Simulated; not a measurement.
Molecular dynamics of CH8GeOSi (part 2 of 2)

Continued. System: CH8GeOSi, SMILES CO[SiH2][GeH3]. Method: RKS BLYP/6-31G*. The geometry comes from this level: PBE0-D4/def2-TZVP.

Geometry of the input (Å):
```
C  0.8479  1.7958  -0.2111
O  1.1534  0.7291  0.6561
Si 0.0379  -0.3856  1.1265
Ge -0.8233  -1.6450  -0.7109
H  1.7412  2.4126  -0.3204
H  0.5513  1.4364  -1.2035
H  0.0401  2.4206  0.1877
H  0.7328  -1.2789  2.0848
H  -1.1087  0.2822  1.8111
H  -1.5500  -0.7456  -1.7280
H  -1.8392  -2.6827  -0.2003
H  0.2936  -2.3941  -1.4579
```

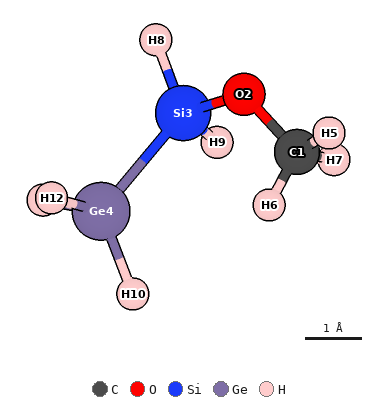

**Figure 1.** The geometry at step 25 of the log (ball-and-stick view, seen at a tilt; atoms are numbered from 1 in the order of the input).

```
Total energy: -67602.14642438 eV, -2484.3330587155 hartree
Atom 0 at     0.806722     1.843014    -0.187817 Å, force     1.612421    -1.800317    -0.442290 eV/Å
Atom 1 at     1.269846     0.689047     0.704006 Å, force    -1.027644     1.463269    -0.767998 eV/Å
Atom 2 at     0.006103    -0.368949     1.096877 Å, force     0.112765     0.710854     0.073875 eV/Å
Atom 3 at    -0.819684    -1.649872    -0.712274 Å, force    -0.474199    -0.985225    -0.642921 eV/Å
Atom 4 at     1.731878     2.309344    -0.554897 Å, force     0.066960     0.074136     0.181815 eV/Å
Atom 5 at     0.285602     1.467420    -1.088372 Å, force    -0.089945    -0.171859     0.139714 eV/Å
Atom 6 at     0.190658     2.581565     0.282617 Å, force    -0.584565     0.452609     0.946447 eV/Å
Atom 7 at     0.490311    -1.236691     2.226992 Å, force    -0.091015     0.110778    -0.163118 eV/Å
Atom 8 at    -1.234257     0.436432     1.444481 Å, force     0.193186    -0.170973     0.308762 eV/Å
Atom 9 at    -1.997483    -1.027534    -1.584573 Å, force     0.391314    -0.000135     0.298740 eV/Å
Atom 10 at    -1.536902    -2.828993     0.093616 Å, force     0.186613     0.144622    -0.368015 eV/Å
Atom 11 at     0.201171    -2.286256    -1.762476 Å, force    -0.295892     0.172240     0.434987 eV/Å
Dipole moment:    -0.072416     0.289389    -0.067228 e Å
```

Trajectory as extended XYZ (Å, eV, eV/Å), 9 of the 51 frames kept, from step=0 to step=50
```
12
Properties=species:S:1:pos:R:3:forces:R:3 step=0 time_fs=0.0 energy=-67602.41759 temperature=500.0
C     0.8479    1.7958   -0.2111   -0.0834   0.3611  -0.2886
O     1.1534    0.7291    0.6561    0.9171   0.0135   0.3032
Si    0.0379   -0.3856    1.1265   -0.4802  -0.4790   0.2642
Ge   -0.8233   -1.6450   -0.7109    0.0087   0.0037   0.0862
H     1.7412    2.4126   -0.3204    0.2951   0.2293  -0.0514
H     0.5513    1.4364   -1.2035   -0.0918  -0.0667  -0.3522
H     0.0401    2.4206    0.1877   -0.2735   0.2537   0.0977
H     0.7328   -1.2789    2.0848    0.0907  -0.1170   0.1413
H    -1.1087    0.2822    1.8111   -0.1997   0.0639   0.1482
H    -1.5500   -0.7456   -1.7280   -0.1578   0.1432  -0.2298
H    -1.8392   -2.6827   -0.2003   -0.2216  -0.2351   0.0609
H     0.2936   -2.3941   -1.4579    0.1965  -0.1706  -0.1798
12
Properties=species:S:1:pos:R:3:forces:R:3 step=6 time_fs=3.0 energy=-67602.21707 temperature=345.9
C     0.8569    1.7775   -0.1964   -0.5843   1.4160  -1.5558
O     1.1649    0.7396    0.6516    1.0298  -1.1367   0.8641
Si    0.0361   -0.3926    1.1156   -1.2490   0.3501   1.1599
Ge   -0.8224   -1.6413   -0.7113   -0.5748  -0.6473   0.8950
H     1.7016    2.4577   -0.3854    0.3869  -0.2156   0.2313
H     0.4820    1.4808   -1.2038    0.1441  -0.3102   0.1034
H     0.0699    2.3841    0.2322   -0.6599   0.6636   0.2995
H     0.6743   -1.2287    2.1917    0.0307   0.0486  -0.2610
H    -1.2412    0.2870    1.8006    1.0023  -0.4002  -0.5135
H    -1.6084   -0.8025   -1.6961   -0.3540   0.3687  -0.4748
H    -1.7890   -2.7500   -0.1157    0.1521   0.3016  -0.1704
H     0.2657   -2.3946   -1.4201    0.6762  -0.4387  -0.5778
12
Properties=species:S:1:pos:R:3:forces:R:3 step=12 time_fs=6.0 energy=-67602.09958 temperature=255.3
C     0.8613    1.7698   -0.1920   -1.6778   2.8315  -1.3739
O     1.1818    0.7442    0.6516    0.8677  -1.6516   0.9986
Si    0.0308   -0.3987    1.1081   -1.0338   0.7224   1.3954
Ge   -0.8221   -1.6384   -0.7108   -0.4600  -1.1385   0.3789
H     1.6923    2.4841   -0.4308    0.0426  -0.6839   0.4512
H     0.4246    1.4996   -1.1966    0.3097  -0.3787   0.4144
H     0.0549    2.3957    0.2950    0.3874  -0.0191  -0.3780
H     0.6189   -1.1753    2.2769    0.0146   0.0844  -0.5735
H    -1.2947    0.2611    1.7502    1.1579  -0.3223  -0.5522
H    -1.6933   -0.8319   -1.7003   -0.0281   0.0603  -0.1031
H    -1.7280   -2.7937   -0.0452    0.2383   0.5425  -0.3173
H     0.2882   -2.4276   -1.4270    0.1816  -0.0469  -0.3404
12
Properties=species:S:1:pos:R:3:forces:R:3 step=19 time_fs=9.5 energy=-67602.17519 temperature=313.6
C     0.8518    1.7846   -0.1979   -1.4738   1.6011   0.1000
O     1.2070    0.7388    0.6581    0.2012  -1.2328   0.6248
Si    0.0209   -0.4030    1.1045    0.3481   0.8267   0.5546
Ge   -0.8223   -1.6367   -0.7098    0.1214  -1.2353  -0.6464
H     1.6926    2.4499   -0.4396    0.3467  -0.1971   0.1609
H     0.3872    1.4812   -1.1528    0.0857  -0.3298  -0.1716
H     0.0723    2.4120    0.3304    0.4214  -0.0260  -0.4884
H     0.5577   -1.1075    2.3179    0.1757  -0.2168  -0.3975
H    -1.2446    0.2025    1.6378   -0.0361   0.3622   0.0370
H    -1.7920   -0.8616   -1.7136    0.4310  -0.2792   0.3556
H    -1.6350   -2.7906    0.0048   -0.0818   0.2319  -0.2070
H     0.3291   -2.4675   -1.4688   -0.5395   0.4951   0.0781
12
Properties=species:S:1:pos:R:3:forces:R:3 step=25 time_fs=12.5 energy=-67602.09474 temperature=252.8
C     0.8328    1.8098   -0.2036    0.2245  -0.6696   0.2989
O     1.2301    0.7269    0.6675   -0.5370  -0.4779   0.2453
Si    0.0135   -0.4039    1.1033    1.7568   0.7074  -0.4642
Ge   -0.8224   -1.6368   -0.7096    0.5320  -0.9445  -0.9717
H     1.7210    2.3981   -0.4310    0.3024   0.1539  -0.1917
H     0.3656    1.4362   -1.1250    0.0181   0.0027  -0.3360
H     0.1202    2.4281    0.3209   -0.5859   0.6914   0.2280
H     0.5208   -1.0683    2.3166    0.3101  -0.5279   0.0304
H    -1.2021    0.1838    1.5426   -1.4110   1.0449   0.6189
H    -1.8411   -0.9094   -1.6963    0.4314  -0.2150   0.3453
H    -1.5618   -2.7662    0.0289   -0.4557  -0.2940   0.0655
H     0.3206   -2.4606   -1.5013   -0.5858   0.5287   0.1312
12
Properties=species:S:1:pos:R:3:forces:R:3 step=31 time_fs=15.5 energy=-67602.15011 temperature=295.6
C     0.8150    1.8314   -0.2072    1.1869  -1.3138   0.3014
O     1.2503    0.7124    0.6783   -1.1267   0.2891  -0.0706
Si    0.0108   -0.4025    1.1010    0.8084   1.2962  -0.2257
Ge   -0.8220   -1.6381   -0.7105    0.4592  -0.8486  -0.3561
H     1.7687    2.3554   -0.4361   -0.5325   0.0017  -0.2087
H     0.3472    1.3929   -1.1210    0.1561   0.5021   0.1424
H     0.1287    2.4942    0.3235   -0.2730   0.2235   0.0485
H     0.5087   -1.0721    2.3150    0.1978  -0.5012   0.0789
H    -1.2604    0.2446    1.4933   -0.3327   0.4631   0.3395
H    -1.8561   -0.9738   -1.6518    0.0102   0.1355  -0.0178
H    -1.5251   -2.7641    0.0570   -0.4738  -0.4028   0.1169
H     0.2655   -2.4110   -1.5248   -0.0798   0.1553  -0.1488
12
Properties=species:S:1:pos:R:3:forces:R:3 step=38 time_fs=19.0 energy=-67602.00734 temperature=187.2
C     0.8039    1.8454   -0.2078    0.8393  -0.9216   1.0883
O     1.2662    0.6975    0.6903   -1.4281   0.9149  -0.3504
Si    0.0105   -0.3957    1.0977   -0.4580   1.6707   0.5217
Ge   -0.8208   -1.6409   -0.7119   -0.1725  -1.0795   0.8061
H     1.7734    2.3098   -0.4642   -0.4181   0.2355  -0.1639
H     0.3390    1.3927   -1.1052   -0.0796   0.4226   0.0516
H     0.1187    2.5843    0.3253    0.6034  -0.8676  -0.4676
H     0.5132   -1.1265    2.3160   -0.1035  -0.1106  -0.3339
H    -1.3553    0.3595    1.4711    1.1469  -0.4552   0.0065
H    -1.8763   -1.0322   -1.6040   -0.4771   0.4767  -0.3625
H    -1.5286   -2.7986    0.0978   -0.0608   0.0691  -0.2318
H     0.1981   -2.3402   -1.5723    0.6080  -0.3550  -0.5641
12
Properties=species:S:1:pos:R:3:forces:R:3 step=44 time_fs=22.0 energy=-67602.03431 temperature=208.7
C     0.8014    1.8496   -0.2005    1.0194  -1.4918   0.8625
O     1.2716    0.6899    0.6986   -1.3619   1.2601  -0.5531
Si    0.0091   -0.3845    1.0964   -0.5599   1.4117   0.6222
Ge   -0.8200   -1.6447   -0.7123   -0.4852  -1.2157   0.4285
H     1.7415    2.2914   -0.5041    0.3676   0.4837  -0.1559
H     0.3254    1.4304   -1.0876   -0.3549  -0.0427  -0.2882
H     0.1541    2.5952    0.2930    0.0298  -0.3216   0.2472
H     0.5099   -1.1863    2.2896   -0.2063   0.1327  -0.4521
H    -1.3432    0.4233    1.4557    1.2067  -0.6417   0.0295
H    -1.9308   -1.0425   -1.5913   -0.1568   0.3031  -0.0768
H    -1.5402   -2.8256    0.1137    0.1953   0.3073  -0.4426
H     0.1875   -2.3059   -1.6588    0.3062  -0.1852  -0.2212
12
Properties=species:S:1:pos:R:3:forces:R:3 step=50 time_fs=25.0 energy=-67602.14605 temperature=296.4
C     0.8067    1.8430   -0.1878    1.6124  -1.8003  -0.4423
O     1.2698    0.6890    0.7040   -1.0276   1.4633  -0.7680
Si    0.0061   -0.3689    1.0969    0.1128   0.7109   0.0739
Ge   -0.8197   -1.6499   -0.7123   -0.4742  -0.9852  -0.6429
H     1.7319    2.3093   -0.5549    0.0670   0.0741   0.1818
H     0.2856    1.4674   -1.0884   -0.0899  -0.1719   0.1397
H     0.1907    2.5816    0.2826   -0.5846   0.4526   0.9464
H     0.4903   -1.2367    2.2270   -0.0910   0.1108  -0.1631
H    -1.2343    0.4364    1.4445    0.1932  -0.1710   0.3088
H    -1.9975   -1.0275   -1.5846    0.3913  -0.0001   0.2987
H    -1.5369   -2.8290    0.0936    0.1866   0.1446  -0.3680
H     0.2012   -2.2863   -1.7625   -0.2959   0.1722   0.4350
```

Key numbers

- outcome: finished
- mean temperature over the second half: 242 K
- trajectory: 50 steps, 25 fs
- ensemble: nvt_nose_hoover
- temperature in the input: 500 K
- time step: 0.5 fs
- potential energy (last step): −67602.1464 eV
- SCF solution under orbital rotations (last step): stable
- largest force (length of the vector) (last step): 2.457 eV/Å
- dipole moment (last step): 1.47 D
- wall time: 62 s (CPU time 3.9 min)
- peak memory: 0.16 GiB

Notes

So short a trajectory is not equilibrated. The mean temperature stays far from the 500 K of the thermostat over the second half: the run isn't equilibrated.

Hardware used: 4 threads of Arm Neoverse V1. The host was shared, and the program was a development build.
